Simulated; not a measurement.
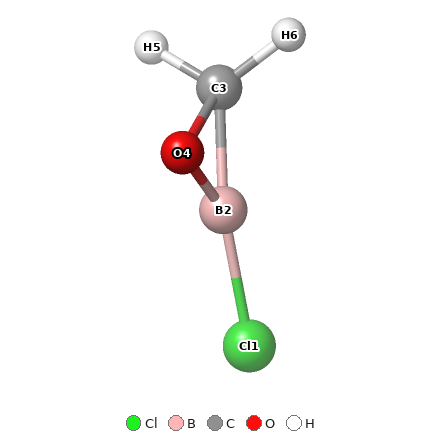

The system is CH₂BClO (SMILES ClB1CO1) with the probe H2; the picture shows it without the atoms that are moved over the map. 
- The probe is moved over a plane parallel to the molecule's main plane, 3.01 Å above it.
- First axis: x of the probe's H atom. Second axis: y of the probe's H atom.
- Nothing is relaxed (molecule and probe rigid, the probe upright with H nearest the plane).
- Grid: 11 × 11 points.
- Points are written as (first, second).
- Energies are in meV, from molecule and probe far apart, each relaxed in its own basis (no counterpoise correction).
- Computed with RKS BHLYP-D4/def2-SVPD.

Range: x of the probe's H atom from −2.95 to 2.95 Å; y of the probe's H atom from −2.95 to 2.95 Å.

### What landscape does the calculation give?

The lowest grid point is at (−1.18 Å, 1.18 Å), −32.3 meV from molecule and probe far apart, each relaxed in its own basis (no counterpoise correction). There is a further well near (0.59 Å, −1.18 Å) (10.9 meV above the lowest at that grid point). The highest grid point, (−1.77 Å, −1.18 Å), lies 27.9 meV above the lowest. On the interpolated surface the easiest way out of the lowest well to the well at about (0.62 Å, −1.37 Å) passes a barrier of about 12 meV. Fitted over the points near the minimum, the curvatures are about 0.013 and 0.019 eV/Å² along the soft and the stiff direction.

```tsv
y of the probe's H atom ↓, x of the probe's H atom →	−2.95	−2.36	−1.77	−1.18	−0.59	0.00	0.59	1.18	1.77	2.36	2.95
2.95	−8.0	−10.5	−13.1	−14.9	−15.2	−14.1	−12.7	−11.6	−10.7	−9.4	−7.9
2.36	−10.5	−14.8	−19.2	−22.2	−22.2	−20.3	−18.1	−16.5	−15.3	−13.7	−11.4
1.77	−13.2	−19.1	−25.3	−29.0	−28.7	−26.1	−23.4	−21.3	−19.7	−18.0	−15.4
1.18	−15.4	−22.1	−28.7	−32.3	−31.2	−28.1	−25.3	−23.0	−21.5	−20.3	−18.1
0.59	−16.4	−21.8	−26.8	−29.6	−28.4	−25.4	−22.8	−21.0	−20.4	−20.2	−19.0
0.00	−15.1	−16.5	−17.8	−20.9	−22.5	−21.5	−19.6	−18.5	−19.0	−19.6	−18.9
−0.59	−12.5	−9.4	−6.9	−11.3	−17.7	−20.1	−19.6	−19.2	−19.7	−19.8	−18.8
−1.18	−11.7	−8.3	−4.4	−8.5	−16.6	−20.8	−21.4	−21.2	−21.0	−20.1	−18.1
−1.77	−11.8	−10.4	−8.7	−12.2	−17.4	−19.9	−20.5	−20.4	−19.8	−18.3	−15.9
−2.36	−10.3	−11.2	−11.8	−13.8	−15.7	−16.1	−16.0	−16.0	−15.5	−14.2	−12.1
−2.95	−7.6	−9.0	−10.1	−11.2	−11.6	−11.4	−11.1	−10.9	−10.6	−9.8	−8.4
```

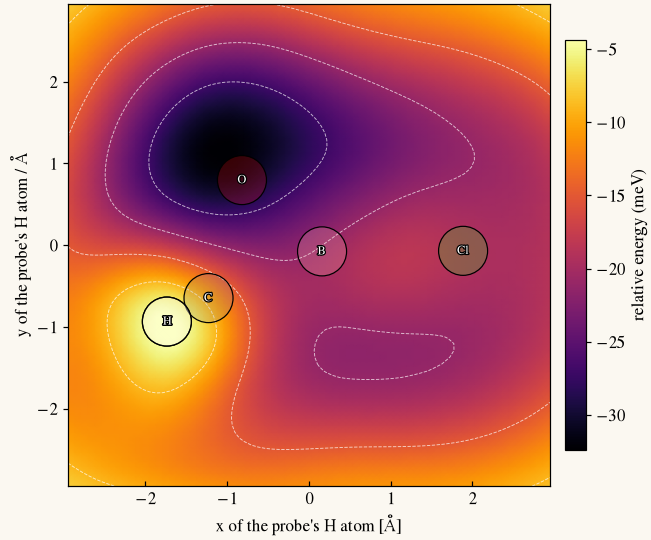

In the figure: a smooth colour map with a few white contour lines, labelled circles for the molecule's atoms, projected on the plane. Between grid points the surface is interpolated.

Each point was launched as `dft run input.yaml --threads 1 --pin off --max-ram 2560MiB --backend cpu --events-out ev --progress --plain --runs-dir out`. Time for the 121 points that were run: 10 min on 1 thread of Arm Neoverse V2 (shared host).
